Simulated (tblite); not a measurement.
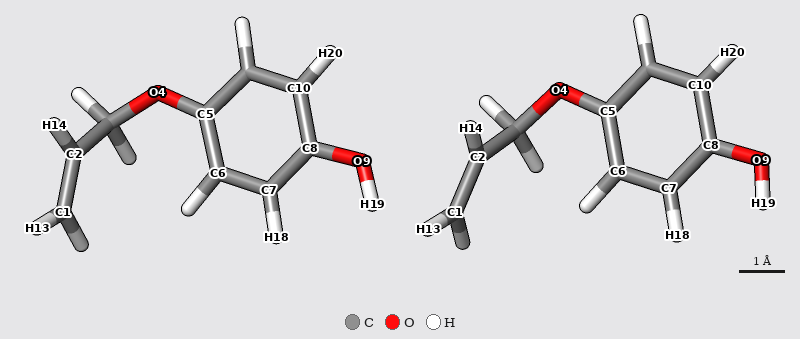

Two geometries of C₉H₁₀O₂, drawn at one scale. One is the start of a relaxation, the other its converged end. Style: stick. Shown at a tilt.

The calculation used GFN2-xTB geometry optimisation, gas phase (tblite). 

Q: Which one is relaxed?

A: The right one is the relaxed one. After 81 geometry steps the energy has fallen by 0.589 eV. An H atom moves most after the best rigid fit: 0.45 Å. By element the largest moves are H 0.45 Å, C 0.22 Å, O 0.07 Å. Near-neighbour distances that change, for instance: H–O 1.031 → 0.964 Å, C–H 1.147 → 1.099 Å, C–C 1.460 → 1.502 Å, C–O 1.377 → 1.412 Å. Bond angles that change, for instance: C–O–H 121.8° → 109.5°, C–O–C 128.9° → 119.0°, O–C–H 113.1° → 103.8°. Groups turn about C–C by about 20°.

Cost: the GFN2-xTB geometry optimisation behind this (21 atoms in its input) took 0.66 s of wall time on 2 threads of AMD EPYC 7B13, with a peak memory of 0.18 GiB. The host was shared with other jobs, which can slow a run.
